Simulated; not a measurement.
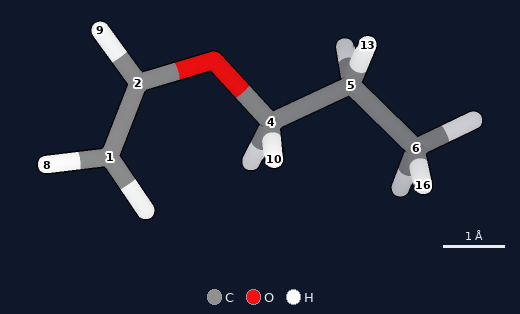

The starting structure (stick view, seen at a tilt; atoms are numbered from 1 in the order of the input).

## C₅H₁₀O: geometry relaxation

C₅H₁₀O, computed with HF/STO-3G, RHF.

The geometry comes from this level: PBE0-D4/def2-TZVP. Figures and captions count atoms from 1; the log counts them from 0 in places.

## Output
```
The last accepted step is kept in runs//last_step.txt (removed where the run ends without a failure and the disk answers)
Functional definition: HF
  name "HF"
  exchange = exact_x
  correlation = 0
615 factors; integrals over basis functions are off by at most 1.5e-5 eV
mean field evaluation 1: about -7254.0982 eV, gradient 2.2e1 eV
mean field evaluation 2: about -7254.3812 eV, gradient 2.2e1 eV
mean field evaluation 4: about -7256.0634 eV, gradient 1.7e0 eV
mean field evaluation 8: about -7256.0756 eV, gradient 2.3e-2 eV
mean field -7256.07562649 eV, -266.6558609287 hartree, gradient 5.1e-5 eV, S^2 0.000000; 0 other end points of the search recorded, 0 dependent functions left out
the calculation of the forces begins
reference -7256.07562649 eV, -266.6558609287 hartree; 24, 24 occupied and 16, 16 virtual orbitals, 615 factors
relax step   1: F+E_penalty+E_count = -7256.07562649 eV  Δ(F+E_penalty+E_count) = +0.000e0 eV  max|allowed force component| = 2.529e0 eV/Å  Δτ_max = 0.0000 Å  (30 SCF iters, accepted)
these checks for a lower state are left out or cut short: starts, cluster_reference, orbital_swaps, neighbouring_geometries, increment
615 factors; integrals over basis functions are off by at most 1.7e-5 eV
mean field evaluation 16: about -7256.2048 eV, gradient 1.3e-5 eV
mean field -7256.20476341 eV, -266.6606066231 hartree, gradient 1.3e-5 eV, S^2 0.000000; 0 other end points of the search recorded, 0 dependent functions left out
[... from here on the field's lines of each further geometry are left out, up to the last ...]
relax step   2: F+E_penalty+E_count = -7256.20476341 eV  Δ(F+E_penalty+E_count) = -1.291e-1 eV  max|allowed force component| = 6.738e-1 eV/Å  Δτ_max = 0.0495 Å  (26 SCF iters, accepted)
relax step   3: F+E_penalty+E_count = -7256.21422065 eV  Δ(F+E_penalty+E_count) = -9.457e-3 eV  max|allowed force component| = 1.189e-1 eV/Å  Δτ_max = 0.0196 Å  (26 SCF iters, accepted)
relax step   4: F+E_penalty+E_count = -7256.21458260 eV  Δ(F+E_penalty+E_count) = -3.619e-4 eV  max|allowed force component| = 3.731e-2 eV/Å  Δτ_max = 0.0072 Å  (27 SCF iters, accepted)
relax step   5: F+E_penalty+E_count = -7256.21472093 eV  Δ(F+E_penalty+E_count) = -1.383e-4 eV  max|allowed force component| = 9.093e-3 eV/Å  Δτ_max = 0.0030 Å  (27 SCF iters, accepted)
relax step   6: F+E_penalty+E_count = -7256.21472116 eV  Δ(F+E_penalty+E_count) = -2.282e-7 eV  max|allowed force component| = 8.823e-3 eV/Å  Δτ_max = 0.0002 Å  (27 SCF iters, accepted)
relax step   7: F+E_penalty+E_count = -7256.21472049 eV  Δ(F+E_penalty+E_count) = +6.707e-7 eV  max|allowed force component| = 7.374e-3 eV/Å  Δτ_max = 0.0016 Å  (27 SCF iters, rejected (line search))
relax step   8: F+E_penalty+E_count = -7256.21472828 eV  Δ(F+E_penalty+E_count) = -7.127e-6 eV  max|allowed force component| = 4.109e-3 eV/Å  Δτ_max = 0.0008 Å  (27 SCF iters, accepted)
relax step   9: F+E_penalty+E_count = -7256.21472953 eV  Δ(F+E_penalty+E_count) = -1.248e-6 eV  max|allowed force component| = 3.597e-3 eV/Å  Δτ_max = 0.0010 Å  (27 SCF iters, accepted)
relax step  10: F+E_penalty+E_count = -7256.21472845 eV  Δ(F+E_penalty+E_count) = +1.083e-6 eV  max|allowed force component| = 1.480e-2 eV/Å  Δτ_max = 0.0002 Å  (27 SCF iters, rejected (line search))
the calculation of the forces begins
reference -7256.21472993 eV, -266.6609728860 hartree; 24, 24 occupied and 16, 16 virtual orbitals, 615 factors
relax step  11: F+E_penalty+E_count = -7256.21472993 eV  Δ(F+E_penalty+E_count) = -4.008e-7 eV  max|allowed force component| = 7.692e-4 eV/Å  Δτ_max = 0.0001 Å  (27 SCF iters, accepted)
615 factors; integrals over basis functions are off by at most 1.7e-5 eV
mean field evaluation 96: about -7256.2147 eV, gradient 1.0e-5 eV
```

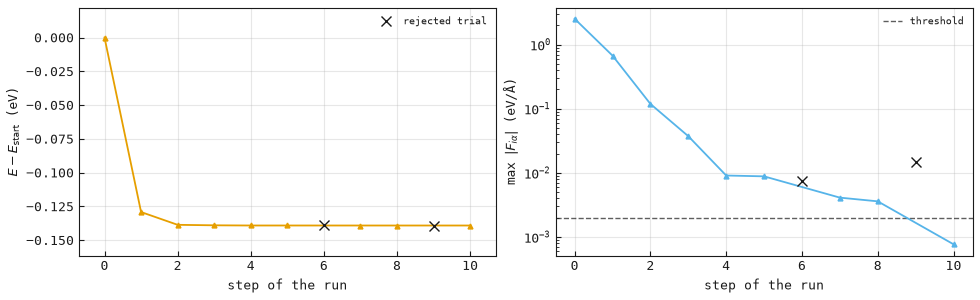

Progress of the relaxation, step by step (the first geometry is step 0 here and step 1 in the log).

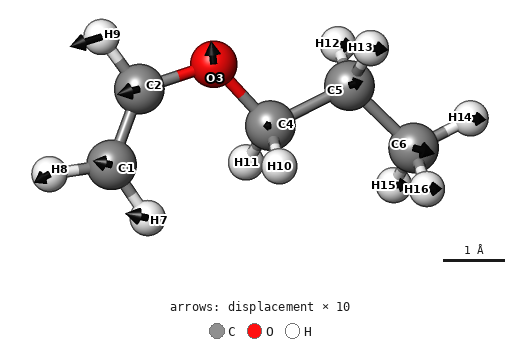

The starting structure with the displacements as black arrows, magnified 10 times (ball-and-stick view, seen at a tilt). The two geometries are laid on each other by the best rigid fit. The atom that moves furthest after the best rigid fit is H9 (0.057 Å). Largest moves by element: H 0.057 Å, C 0.040 Å, O 0.039 Å. Distances before and after: C2–O3 1.343 → 1.391 Å, C4–C5 1.509 → 1.546 Å, O3–C4 1.413 → 1.437 Å, C5–C6 1.519 → 1.540 Å. Among the angles that change: C2–O3–C4 116.8° → 114.0°. The energy falls by 0.139 eV in 10 geometry steps. Largest force component: 2.5 eV/Å at the start, 0.00077 eV/Å at the end. The line search rejected the trial steps at points 6, 9 (counted from 0) and went back. (Atoms are counted from 1 in the order of the input.)

```
mean field -7256.21472993 eV, -266.6609728860 hartree, gradient 1.3e-5 eV, S^2 0.000000; 1 other end points of the search recorded, 0 dependent functions left out
the calculation of the forces begins
reference -7256.21472993 eV, -266.6609728860 hartree; 24, 24 occupied and 16, 16 virtual orbitals, 615 factors
Total energy: -7256.21472993 eV, -266.6609728860 hartree
Atom 0 at     2.639892     0.452023    -0.930089 Å, force    -0.000388    -0.000180    -0.000482 eV/Å
Atom 1 at     2.270796     0.647512     0.314886 Å, force     0.000521     0.000149     0.000345 eV/Å
Atom 2 at     1.025926     0.470515     0.908964 Å, force    -0.000287     0.000002     0.000217 eV/Å
Atom 3 at     0.008631     0.004164     0.008260 Å, force    -0.000582    -0.000112     0.000407 eV/Å
Atom 4 at    -1.301089    -0.139722     0.816350 Å, force     0.000769     0.000081    -0.000547 eV/Å
Atom 5 at    -2.464977    -0.637799    -0.061145 Å, force    -0.000099    -0.000002     0.000137 eV/Å
Atom 6 at     1.977006     0.104823    -1.704142 Å, force    -0.000323    -0.000068     0.000233 eV/Å
Atom 7 at     3.659593     0.642069    -1.222396 Å, force    -0.000092     0.000019     0.000023 eV/Å
Atom 8 at     2.984050     1.000474     1.058828 Å, force     0.000096     0.000108     0.000260 eV/Å
Atom 9 at    -0.136234     0.711529    -0.816291 Å, force     0.000094    -0.000020    -0.000096 eV/Å
Atom 10 at     0.287155    -0.961922    -0.428017 Å, force     0.000090     0.000010    -0.000172 eV/Å
Atom 11 at    -1.132313    -0.834356     1.636679 Å, force     0.000010    -0.000044    -0.000109 eV/Å
Atom 12 at    -1.552254     0.825376     1.251601 Å, force     0.000025     0.000013    -0.000137 eV/Å
Atom 13 at    -3.371138    -0.729963     0.529764 Å, force     0.000274     0.000100     0.000115 eV/Å
Atom 14 at    -2.236884    -1.609869    -0.488450 Å, force    -0.000052    -0.000027    -0.000097 eV/Å
Atom 15 at    -2.658159     0.055174    -0.874782 Å, force    -0.000056    -0.000029    -0.000097 eV/Å
Dipole moment:    -0.100485    -0.061187    -0.154075 e Å
```

## Trajectory as extended XYZ (Å, eV, eV/Å), 7 of the 11 frames kept, from step=1 to step=11
```
16
Properties=species:S:1:pos:R:3:forces:R:3 step=1 energy=-7256.07563
C     2.6074    0.4432   -0.9327    0.0215   0.2589   1.0919
C     2.2335    0.6412    0.3284    1.8484  -0.1195  -2.5290
O     1.0187    0.4600    0.8719   -1.4806   0.1386   2.2117
C    -0.0037    0.0016    0.0107    1.0020  -0.1142  -1.5841
C    -1.2783   -0.1363    0.8064   -0.5056   0.2221   1.5070
C    -2.4281   -0.6272   -0.0559   -1.0541  -0.4404  -0.7490
H     1.9383    0.0943   -1.7069    0.2209   0.0937   0.1628
H     3.6347    0.6398   -1.2056   -0.2057  -0.0752  -0.0995
H     2.9320    0.9925    1.0808    0.2247   0.0738   0.0720
H    -0.1339    0.7137   -0.8156   -0.1536  -0.1455  -0.0130
H     0.2901   -0.9624   -0.4267   -0.2005   0.0401  -0.0559
H    -1.1023   -0.8272    1.6361   -0.0873   0.1227  -0.2246
H    -1.5224    0.8331    1.2509    0.0019  -0.2299  -0.1429
H    -3.3445   -0.7234    0.5289    0.2410   0.0432  -0.0766
H    -2.2097   -1.6061   -0.4916    0.0062   0.2926   0.1620
H    -2.6320    0.0633   -0.8790    0.1209  -0.1609   0.2673
16
Properties=species:S:1:pos:R:3:forces:R:3 step=3 energy=-7256.21422
C     2.6411    0.4527   -0.9286   -0.0363  -0.0005   0.0386
C     2.2676    0.6470    0.3154    0.0644   0.0120  -0.0078
O     1.0218    0.4687    0.9057    0.0566   0.0160   0.0062
C     0.0080    0.0028    0.0030   -0.0646  -0.0068   0.0404
C    -1.2994   -0.1393    0.8165    0.0099  -0.0251  -0.1189
C    -2.4645   -0.6375   -0.0603   -0.0117   0.0144   0.0748
H     1.9793    0.1054   -1.7032    0.0062  -0.0024  -0.0214
H     3.6614    0.6439   -1.2172    0.0082  -0.0007  -0.0111
H     2.9793    0.9997    1.0612   -0.0091  -0.0006   0.0004
H    -0.1378    0.7107   -0.8214    0.0045  -0.0124   0.0107
H     0.2859   -0.9641   -0.4328   -0.0028   0.0162   0.0042
H    -1.1279   -0.8337    1.6362   -0.0065  -0.0019   0.0022
H    -1.5479    0.8267    1.2510   -0.0068  -0.0005   0.0019
H    -3.3675   -0.7278    0.5351   -0.0275  -0.0105  -0.0152
H    -2.2390   -1.6101   -0.4871    0.0095  -0.0055  -0.0009
H    -2.6603    0.0551   -0.8734    0.0060   0.0082  -0.0041
16
Properties=species:S:1:pos:R:3:forces:R:3 step=4 energy=-7256.21458
C     2.6426    0.4527   -0.9297   -0.0200  -0.0028   0.0050
C     2.2724    0.6477    0.3151   -0.0174   0.0015   0.0025
O     1.0267    0.4705    0.9087    0.0039  -0.0012  -0.0069
C     0.0094    0.0041    0.0076   -0.0157  -0.0095  -0.0225
C    -1.3017   -0.1404    0.8143    0.0107   0.0101   0.0316
C    -2.4684   -0.6383   -0.0599    0.0373   0.0044  -0.0218
H     1.9794    0.1058   -1.7038    0.0070  -0.0009  -0.0012
H     3.6624    0.6430   -1.2215    0.0005   0.0001  -0.0012
H     2.9852    1.0013    1.0592   -0.0033  -0.0033   0.0046
H    -0.1351    0.7115   -0.8170    0.0026   0.0006  -0.0017
H     0.2881   -0.9620   -0.4286    0.0029   0.0000  -0.0017
H    -1.1320   -0.8349    1.6345   -0.0037   0.0035   0.0068
H    -1.5519    0.8251    1.2493   -0.0024  -0.0016   0.0080
H    -3.3738   -0.7299    0.5323    0.0084   0.0040   0.0082
H    -2.2411   -1.6106   -0.4870   -0.0054  -0.0029  -0.0048
H    -2.6623    0.0546   -0.8734   -0.0056  -0.0022  -0.0049
16
Properties=species:S:1:pos:R:3:forces:R:3 step=6 energy=-7256.21472
C     2.6408    0.4525   -0.9298   -0.0088  -0.0037   0.0036
C     2.2708    0.6478    0.3150    0.0052  -0.0036  -0.0005
O     1.0256    0.4705    0.9082   -0.0010  -0.0003   0.0006
C     0.0086    0.0040    0.0072   -0.0010   0.0003   0.0006
C    -1.3010   -0.1399    0.8157    0.0037   0.0008  -0.0005
C    -2.4658   -0.6379   -0.0606    0.0023   0.0003  -0.0010
H     1.9780    0.1047   -1.7037    0.0037   0.0031  -0.0034
H     3.6607    0.6427   -1.2214    0.0000  -0.0006  -0.0022
H     2.9839    1.0001    1.0594   -0.0027   0.0033   0.0009
H    -0.1363    0.7113   -0.8174   -0.0002   0.0004   0.0006
H     0.2872   -0.9621   -0.4291    0.0001   0.0002   0.0012
H    -1.1317   -0.8344    1.6360   -0.0007   0.0004   0.0007
H    -1.5517    0.8254    1.2510   -0.0003  -0.0002   0.0009
H    -3.3713   -0.7297    0.5313    0.0005   0.0000  -0.0004
H    -2.2383   -1.6101   -0.4879   -0.0005   0.0001  -0.0006
H    -2.6596    0.0550   -0.8741   -0.0003  -0.0005  -0.0005
16
Properties=species:S:1:pos:R:3:forces:R:3 step=8 energy=-7256.21473
C     2.6404    0.4522   -0.9299   -0.0041  -0.0009   0.0017
C     2.2708    0.6475    0.3150    0.0023   0.0007  -0.0004
O     1.0257    0.4705    0.9086   -0.0001  -0.0003   0.0000
C     0.0086    0.0040    0.0076    0.0002   0.0004   0.0010
C    -1.3010   -0.1398    0.8160    0.0006   0.0001  -0.0004
C    -2.4654   -0.6378   -0.0608    0.0000   0.0000  -0.0001
H     1.9775    0.1050   -1.7039    0.0017   0.0002  -0.0015
H     3.6601    0.6423   -1.2218   -0.0002  -0.0003  -0.0008
H     2.9838    1.0005    1.0592   -0.0005   0.0001   0.0004
H    -0.1362    0.7114   -0.8169   -0.0001   0.0001   0.0002
H     0.2872   -0.9620   -0.4286    0.0000   0.0000   0.0003
H    -1.1319   -0.8344    1.6363   -0.0003   0.0000   0.0001
H    -1.5518    0.8254    1.2512   -0.0002  -0.0001   0.0001
H    -3.3711   -0.7298    0.5307    0.0001  -0.0001  -0.0004
H    -2.2377   -1.6100   -0.4882    0.0002   0.0001  -0.0001
H    -2.6590    0.0551   -0.8744    0.0002  -0.0001  -0.0001
16
Properties=species:S:1:pos:R:3:forces:R:3 step=9 energy=-7256.21473
C     2.6399    0.4520   -0.9301   -0.0019  -0.0001   0.0011
C     2.2708    0.6475    0.3149    0.0030   0.0001  -0.0021
O     1.0259    0.4705    0.9089   -0.0014  -0.0002   0.0007
C     0.0087    0.0042    0.0083   -0.0036  -0.0005   0.0017
C    -1.3011   -0.1397    0.8164    0.0024   0.0004  -0.0009
C    -2.4650   -0.6378   -0.0611    0.0000   0.0001   0.0005
H     1.9771    0.1048   -1.7042   -0.0004  -0.0001   0.0002
H     3.6596    0.6421   -1.2224    0.0001   0.0001   0.0002
H     2.9840    1.0005    1.0588    0.0005   0.0004   0.0009
H    -0.1363    0.7115   -0.8163    0.0005  -0.0002  -0.0005
H     0.2871   -0.9619   -0.4280    0.0004   0.0001  -0.0007
H    -1.1323   -0.8343    1.6367    0.0000  -0.0003  -0.0001
H    -1.5523    0.8254    1.2516   -0.0001   0.0001  -0.0003
H    -3.3712   -0.7300    0.5297    0.0007   0.0002   0.0002
H    -2.2369   -1.6099   -0.4884   -0.0002  -0.0001  -0.0004
H    -2.6581    0.0552   -0.8748   -0.0002  -0.0001  -0.0004
16
Properties=species:S:1:pos:R:3:forces:R:3 step=11 energy=-7256.21473
C     2.6399    0.4520   -0.9301   -0.0004  -0.0002  -0.0005
C     2.2708    0.6475    0.3149    0.0005   0.0001   0.0003
O     1.0259    0.4705    0.9090   -0.0003   0.0000   0.0002
C     0.0086    0.0042    0.0083   -0.0006  -0.0001   0.0004
C    -1.3011   -0.1397    0.8164    0.0008   0.0001  -0.0005
C    -2.4650   -0.6378   -0.0611   -0.0001   0.0000   0.0001
H     1.9770    0.1048   -1.7041   -0.0003  -0.0001   0.0002
H     3.6596    0.6421   -1.2224   -0.0001   0.0000   0.0000
H     2.9840    1.0005    1.0588    0.0001   0.0001   0.0003
H    -0.1362    0.7115   -0.8163    0.0001   0.0000  -0.0001
H     0.2872   -0.9619   -0.4280    0.0001   0.0000  -0.0002
H    -1.1323   -0.8344    1.6367    0.0000   0.0000  -0.0001
H    -1.5523    0.8254    1.2516    0.0000   0.0000  -0.0001
H    -3.3711   -0.7300    0.5298    0.0003   0.0001   0.0001
H    -2.2369   -1.6099   -0.4884   -0.0001   0.0000  -0.0001
H    -2.6582    0.0552   -0.8748   -0.0001   0.0000  -0.0001
```

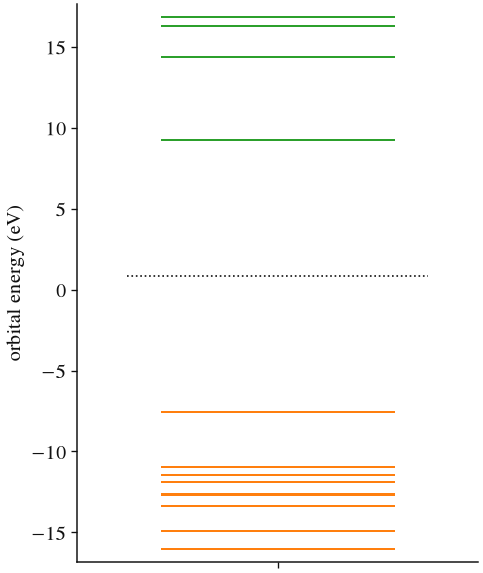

Orbital energies near the frontier; the dotted line parts filled from empty levels, and levels within 0.02 eV of each other stand side by side. Highest filled −7.57 eV, lowest empty 9.22 eV, 16.79 eV apart.

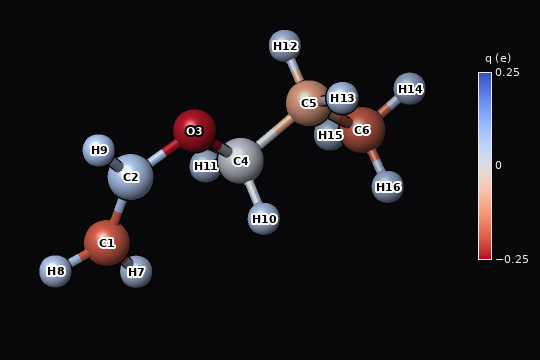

Mulliken charges, as the colour of each atom (ball-and-stick view, seen at a tilt; atoms are numbered from 1 in the order of the input). By element: C −0.18 to +0.07, O −0.24 and H +0.06 to +0.07 e.

This output came from the following input.

## Input file
```yaml
basis:
  gaussian:
    orbitals: STO-3G
crystal:
  periodic: [false, false, false]
  atoms:
    - {symbol: C, position_ang: [2.607440, 0.443220, -0.932720]}
    - {symbol: C, position_ang: [2.233530, 0.641250, 0.328410]}
    - {symbol: O, position_ang: [1.018740, 0.460030, 0.871920]}
    - {symbol: C, position_ang: [-0.003670, 0.001560, 0.010690]}
    - {symbol: C, position_ang: [-1.278310, -0.136300, 0.806350]}
    - {symbol: C, position_ang: [-2.428070, -0.627230, -0.055950]}
    - {symbol: H, position_ang: [1.938260, 0.094290, -1.706890]}
    - {symbol: H, position_ang: [3.634690, 0.639780, -1.205610]}
    - {symbol: H, position_ang: [2.931980, 0.992480, 1.080840]}
    - {symbol: H, position_ang: [-0.133890, 0.713720, -0.815590]}
    - {symbol: H, position_ang: [0.290130, -0.962410, -0.426710]}
    - {symbol: H, position_ang: [-1.102350, -0.827210, 1.636120]}
    - {symbol: H, position_ang: [-1.522360, 0.833060, 1.250910]}
    - {symbol: H, position_ang: [-3.344470, -0.723380, 0.528850]}
    - {symbol: H, position_ang: [-2.209670, -1.606100, -0.491640]}
    - {symbol: H, position_ang: [-2.631980, 0.063270, -0.878960]}
hamiltonian:
  xc: hf
relax:
  f_tol: 0.002
output: {orbitals: {seedname: orbitals}}
```

Launch command:
```bash
dft run job.yaml --threads 4 --pin off --max-ram 12180MiB --events-out events.jsonl --progress --plain --runs-dir runs
```

## Summary

- outcome: converged
- total energy: −266.660973 hartree
- basis functions: 40
- largest force: 0.001 eV/Å
- SCF solution under orbital rotations: stable
- HOMO: −7.57 eV
- LUMO: 9.22 eV
- dipole moment: 0.93 D
- hardware: 4 threads of Arm Neoverse V1, 24 GiB of memory available, shared host
- wall time: 4.8 s (CPU time 16 s)
- peak memory: 0.096 GiB
